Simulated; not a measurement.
## Run report: Hf₄CS₈O, single-point calculation (part 1 of 2)

System: Hf₄CS₈O (slab, 14 atoms in the cell).
Method: DFT PBE+D3(BJ), scalar-relativistic, plane waves, PAW, PAW set soft_1, no spin polarisation.

Figures and captions count atoms from 1; the log counts them from 0 in places.

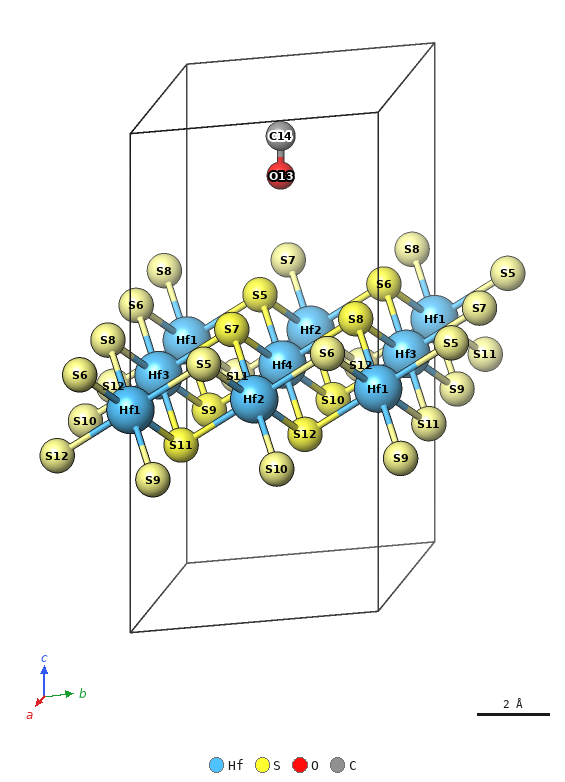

*The structure as given in the input (ball-and-stick view of the cell of the calculation, with the vacuum cut short, seen slightly off an axis; neighbours outside the cell are drawn fainter; atoms are numbered from 1 in the order of the input). An atom can appear more than once, as a periodic image.*

**The input**
```yaml
crystal:
  lattice:
    - [7.2368784789, 1.0e-10, 0.0]
    - [-3.6184392395, 6.2673206068, 0.0]
    - [0.0, 0.0, 21.4610910331]
  atoms:
    - { symbol: Hf, position: [0.0, 0.0, 0.2542063452] }
    - { symbol: Hf, position: [0.0, 0.5, 0.2542063452] }
    - { symbol: Hf, position: [0.5, 0.0, 0.2542063452] }
    - { symbol: Hf, position: [0.5, 0.5, 0.2542063452] }
    - { symbol: S, position: [0.1666666667, 0.3333333333, 0.3220288765] }
    - { symbol: S, position: [0.1666666667, 0.8333333333, 0.3220288765] }
    - { symbol: S, position: [0.6666666667, 0.3333333333, 0.3220288765] }
    - { symbol: S, position: [0.6666666667, 0.8333333333, 0.3220288765] }
    - { symbol: S, position: [0.3333333333, 0.1666666667, 0.186383814] }
    - { symbol: S, position: [0.3333333333, 0.6666666667, 0.186383814] }
    - { symbol: S, position: [0.8333333333, 0.1666666667, 0.186383814] }
    - { symbol: S, position: [0.8333333333, 0.6666666667, 0.186383814] }
    - { symbol: O, position: [0.1666666667, 0.4166666667, 0.4804551184] }
    - { symbol: C, position: [0.1666666667, 0.4166666667, 0.5340404649] }
basis:
  ecutwfc: 420
kpoints:
  mp_grid: { grid: [6, 6, 1] }
hamiltonian:
  xc: pbe
  pseudopotentials: { kind: paw, paw: { folder: soft_1 } }
  dispersion: d3bj
scf:
  occupations: { method: gaussian, width: 0.05 }
output:
  forces: true
  eigenvalues: true
  write_density: true
  write_potential: true
  elf: true
  volumetric_format: npy
efield:
  axis: 3
  dipole_correction: true
  ramp_width: 0.04
```

Run on 1 thread of Arm Neoverse V2, 24 GiB of memory available, shared host.

Run as:
```bash
dft run input.yaml --threads 1 --pin off --max-ram 3072MiB --backend cpu --events-out ev --progress --plain --runs-dir out
```

**Log**
```
Engine: dft, aarch64-unknown-linux-gnu
Pseudopotentials: kind: paw
Pseudopotential: Hf, paw, valence charge 26, recommended cutoff 420 eV (normal), [file]
Pseudopotential: S, paw, valence charge 6, recommended cutoff 420 eV (normal), [file]
Pseudopotential: O, paw, valence charge 6, recommended cutoff 420 eV (normal), [file]
Pseudopotential: C, paw, valence charge 4, recommended cutoff 420 eV (normal), [file]
Functional definition: PBE
  parameter kappa = 0.804
  parameter beta = 0.06672455060314922
  exchange = pbe_x(kappa = kappa, mu = beta*pi^2/3)
  correlation = pbe_c(beta = beta)
Crystal: 14 atoms, lattice volume = 973.386 Å³
Basis set: ecut = 420 eV, 18887 PW (Γ), exchange–correlation on 100×100×288 points (8 copies of the dense FFT grid, shifted against one another)
Bands: 98, of which v1, the nominal top of the filled ones, is band 81 counted from 1 (80 counted from 0)
Symmetry: 1 space group operations
Space group: P1 (ITA 1), of the structure as read, at distance tolerance 9.9e-5 Å
k-points: 20 of 36 (time reversal used)
Non-local potential: Hf, projectors of the file, l = 0: 3, l = 1: 2, l = 2: 2, l = 3: 3
Non-local potential: S, projectors of the file, l = 0: 2, l = 1: 2, l = 2: 1
Non-local potential: O, projectors of the file, l = 0: 2, l = 1: 2, l = 2: 1
Non-local potential: C, projectors of the file, l = 0: 2, l = 1: 2, l = 2: 1
PAW form: soft (Blöchl's): semilocal exchange-correlation on the pseudo side does not see the compensation charge
PAW one-centre angular grid: Hf, 590 points (default); XC on 64 Gauss nodes
PAW one-centre angular grid: S, 110 points (default); XC on 64 Gauss nodes
PAW one-centre angular grid: O, 110 points (default); XC on 64 Gauss nodes
PAW one-centre angular grid: C, 110 points (default); XC on 64 Gauss nodes
Initial wavefunctions: pseudopotential atomic-orbital guess
Functional: x = pbe(κ = 0.804, μ = 0.2195149727645171), c = pbe(β = 0.06672455060314922)
SCF iter   1: F=—  HF=-70947.896429 eV  |F-HF|=—  |Δ(HF+E_count)|=         —  Δρ=3.39e-2  dr2=1.46e1  ethr=3.10e-3  p=0.000 e·Å  D=7.11e-7 V/Å  ΔV_dip=-0.00 eV  dr2_dipole=1.74e-3  V_vac-E_F(+/−)=6.75/6.75 eV  ⟨swp⟩=7.7  Hψ=8922  notcnv=0  defer=23
efield: sawtooth ramp at fractional position 0.8402 (placed from the atoms, in the widest stretch of the axis that holds none; the zero of the levels goes with the place), width 0.0400; the density the first Hamiltonian is built on has a dipole p = 0.000 e·Å; the dipole correction subtracts the counter field D = 7.11e-7 V/Å, which shifts the + side's vacuum level by -0.00 eV against the − side's; the planar-averaged density in the ramp window peaks in size at 2.8e-6 e/Å³
preconditioner: auto → Resta (q_TF=auto, 2.023 Å⁻¹)  ε∞=2.4  [insulator: Δε(μ)=2.165 eV  Ē_g=11.296 eV  σ=0.050 eV  W_gap=1.00  n_scr=138 (ndim 8)  ℏωp=13.5 eV  f_vac=0.661  D(μ)=0.00/eV (n_scr^D=0)  ε∞_Penn≈2.4  vacuum switching on, ρ_ref=9.3e-3 e/Å³]
SCF iter   2: F=—  HF=-70943.995596 eV  |F-HF|=—  |Δ(HF+E_count)|=    3.90e0  Δρ=1.49e-2  dr2=2.02e0  ethr=3.10e-3  p=0.059 e·Å  D=1.11e-2 V/Å  ΔV_dip=-0.24 eV  dr2_dipole=8.08e-3  V_vac-E_F(+/−)=6.15/6.38 eV  ⟨swp⟩=3.0  Hψ=3760  notcnv=0  defer=240
SCF iter   3: F=—  HF=-70943.678393 eV  |F-HF|=—  |Δ(HF+E_count)|=   3.17e-1  Δρ=8.38e-3  dr2=6.18e-1  ethr=1.25e-3  p=-0.076 e·Å  D=-1.41e-2 V/Å  ΔV_dip=0.30 eV  dr2_dipole=7.51e-3  V_vac-E_F(+/−)=6.19/5.89 eV  ⟨swp⟩=3.0  Hψ=3712  notcnv=0  defer=240
SCF iter   4: F=—  HF=-70943.594284 eV  |F-HF|=—  |Δ(HF+E_count)|=   8.41e-2  Δρ=3.62e-3  dr2=8.07e-2  ethr=3.81e-4  p=0.000 e·Å  D=8.21e-5 V/Å  ΔV_dip=-0.00 eV  dr2_dipole=2.94e-3  V_vac-E_F(+/−)=5.85/5.85 eV  ⟨swp⟩=2.0  Hψ=3660  notcnv=0  defer=240
SCF iter   5: F=—  HF=-70943.597831 eV  |F-HF|=—  |Δ(HF+E_count)|=   3.55e-3  Δρ=1.52e-3  dr2=3.00e-2  ethr=4.98e-5  p=-0.051 e·Å  D=-9.46e-3 V/Å  ΔV_dip=0.20 eV  dr2_dipole=3.55e-3  V_vac-E_F(+/−)=5.96/5.75 eV  ⟨swp⟩=2.0  Hψ=3120  notcnv=0  defer=240
SCF iter   6: F=—  HF=-70943.595320 eV  |F-HF|=—  |Δ(HF+E_count)|=   2.51e-3  Δρ=3.58e-4  dr2=4.25e-3  ethr=1.85e-5  p=-0.016 e·Å  D=-3.02e-3 V/Å  ΔV_dip=0.06 eV  dr2_dipole=7.07e-4  V_vac-E_F(+/−)=5.84/5.77 eV  ⟨swp⟩=2.0  Hψ=3545  notcnv=0  defer=240
SCF iter   7: F=—  HF=-70943.594925 eV  |F-HF|=—  |Δ(HF+E_count)|=   3.95e-4  Δρ=1.77e-4  dr2=2.94e-4  ethr=2.62e-6  p=-0.026 e·Å  D=-4.82e-3 V/Å  ΔV_dip=0.10 eV  dr2_dipole=1.05e-5  V_vac-E_F(+/−)=5.84/5.74 eV  ⟨swp⟩=2.0  Hψ=2365  notcnv=0  defer=240
SCF iter   8: F=—  HF=-70943.594946 eV  |F-HF|=—  |Δ(HF+E_count)|=   2.18e-5  Δρ=7.70e-5  dr2=3.50e-5  ethr=1.81e-7  p=-0.025 e·Å  D=-4.60e-3 V/Å  ΔV_dip=0.10 eV  dr2_dipole=2.05e-7  V_vac-E_F(+/−)=5.84/5.74 eV  ⟨swp⟩=2.0  Hψ=3020  notcnv=0  defer=240
SCF iter   9: F=—  HF=-70943.595030 eV  |F-HF|=—  |Δ(HF+E_count)|=   8.39e-5  Δρ=2.63e-5  dr2=4.62e-6  ethr=2.16e-8  p=-0.025 e·Å  D=-4.63e-3 V/Å  ΔV_dip=0.10 eV  dr2_dipole=8.47e-8  V_vac-E_F(+/−)=5.83/5.73 eV  ⟨swp⟩=2.0  Hψ=3340  notcnv=0  defer=240
SCF iter  10: F=—  HF=-70943.595036 eV  |F-HF|=—  |Δ(HF+E_count)|=   5.52e-6  Δρ=6.16e-6  dr2=5.55e-7  ethr=2.85e-9  p=-0.025 e·Å  D=-4.60e-3 V/Å  ΔV_dip=0.10 eV  dr2_dipole=3.06e-9  V_vac-E_F(+/−)=5.83/5.73 eV  ⟨swp⟩=2.0  Hψ=3000  notcnv=0  defer=240
SCF iter  11: F=-70943.595036 eV  HF=-70943.595036 eV  |F-HF|=7.89e-9  |Δ(HF+E_count)|=   6.34e-8  Δρ=1.07e-6  dr2=1.68e-8  ethr=6.17e-11  p=-0.025 e·Å  D=-4.59e-3 V/Å  ΔV_dip=0.10 eV  dr2_dipole=1.11e-9  V_vac-E_F(+/−)=5.83/5.73 eV  ⟨swp⟩=23.3  Hψ=22866  notcnv=0
SCF 1 converged in 11 iterations: F = -70943.595036 eV  dr2 = 1.68e-8
  greatest PAW one-centre occupation: 0.999 electrons in one spin orbital (limit 2), on the Hf atom at site 2 (counted from 0), in its partial waves of l = 0
```

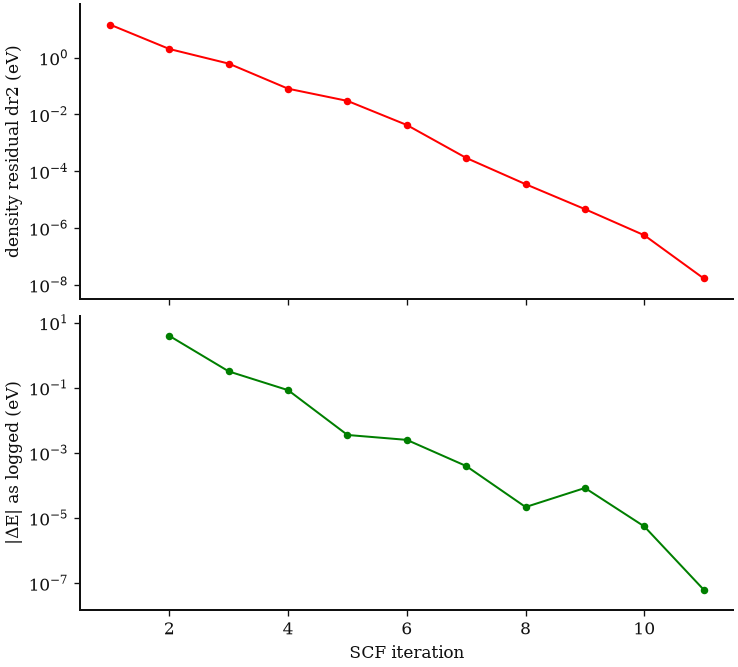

*Convergence of the self-consistent field: density residual dr2 and size of the energy change against the SCF iteration.*

The residual falls at every step.

```
WARN: The output density's exchange-correlation potential varies sharply where the density is thin. Do not read a vacuum level from v_tot or v_xc, or from such a field of the output density. On a cell that repeats whose density bears no net charge and no dipole along the vacuum's axis use v_es (v_loc + v_h of the components); under efield.dipole_correction with no amplitude use v_es + v_field, which holds any external_charges[].barrier, or the levels of the report's work_function block, which leave it out; under a non-zero efield.amplitude the vacuum is tilted and has no level; on a cell that repeats and bears such a dipole with no correction it is tilted too, and efield.dipole_correction with no amplitude gives each side of its ramp a level where efield: is served; in a cell that repeats whose density bears a net charge (total_charge, or a fill off its count) it is curved and has none; of a slab under crystal.periodic whose density bears no net charge use v_es, which has a level on each side, short of where the two are joined; of another it falls or rises all the way out and has none; of a slab beside external_charges read slab_vacuum_level instead, which it has where they leave it neutral. The grid or the basis barely resolves most such structure, and the values can differ between equally converged runs; as a rule a tighter scf.convergence.dr2_threshold does not remove it. Where the density itself ripples (under the LDA too) a higher basis.ecutwfc lessens it. The files hold the spikes' plane waves up to the density's cutoff. Files: v_tot_of_output_density and the like, and their columns of v_z.tsv (output.write_potential); v_xc_of_output_density and the like, and their columns of v_comp_z.tsv (output.write_potential_components). Measured: with its Gaussian average of σ = 0.25 Å subtracted twice, the exchange-correlation potential is over 0.1 eV at 2760 of the grid points where the equally averaged density (valence and model cores) is under 1e-3 e/Å³, and 0.757 eV at the most among them, at an averaged density of 8.4e-4 e/Å³. The input density's (outcome.potential() and, of a run that writes arrays, v_tot and v_xc) is over 0.1 eV, so measured, at 2757 points of its own thin density, 0.756 eV at the most. See output.write_potential in the manual, Limitations
SCF converged after 11 iterations
Free energy (F): -70943.595036 eV
Harris-Foulkes:  -70943.595036 eV  (|F-HF|=7.89e-9)
Internal energy: -70943.595036 eV  (E = F + TS)
E sigma→0 (E₀):  -70943.595036 eV
Fermi energy:    -1.485121 eV
Dipole field:    D = -0.004614 V/Å  (p = -0.024821 e·Å, saw-weighted, corrected)
Work function:   Φ+ = 5.8322 eV   Φ− = 5.7332 eV
Levels:          The Fermi level and band energies are counted from a zero that moves with the ramp; work functions are not
--- Per-component energies (eV) ---
  E_band       = -2622.584907
  E_kinetic    = 2707.019420
  E_local      = -147746.752339  (includes V_loc(G=0)·N_el)
  E_nonlocal   = 599.105647
  E_hartree    = 72002.545442
  E_xc         = -1888.849455
  E_vxc        = -1819.927366  (∫ρ·V_xc dr)
  E_paw        = -35921.239662  (= ΣΔE_a)
  E_vpaw       = -365.652134  (= ΣTr[D̂ρ^β])
  E_aug_tail   = 0.001100  (compensation charges beyond the density's cutoff)
  E_efield     = 0.000057  (sawtooth field / dipole correction)
  E_vefield    = -1.455155  (∫n·V_field dr)
  E_ewald      = 39307.397484
  E_disp       = -2.822730  (pairwise vdW)
  E_smearing   = -0.000000  (= −TS)
  E_closure    = 0.000000  (closes the sum)
  Σ components = -70943.595036   (vs F -70943.595036, Δ=0.00e0)
```

The PBE+D3(BJ) single point behind this (14 atoms in its input) took 4.4 min of wall time on one thread of Arm Neoverse V2. The machine was shared with other jobs. The program was a development build.
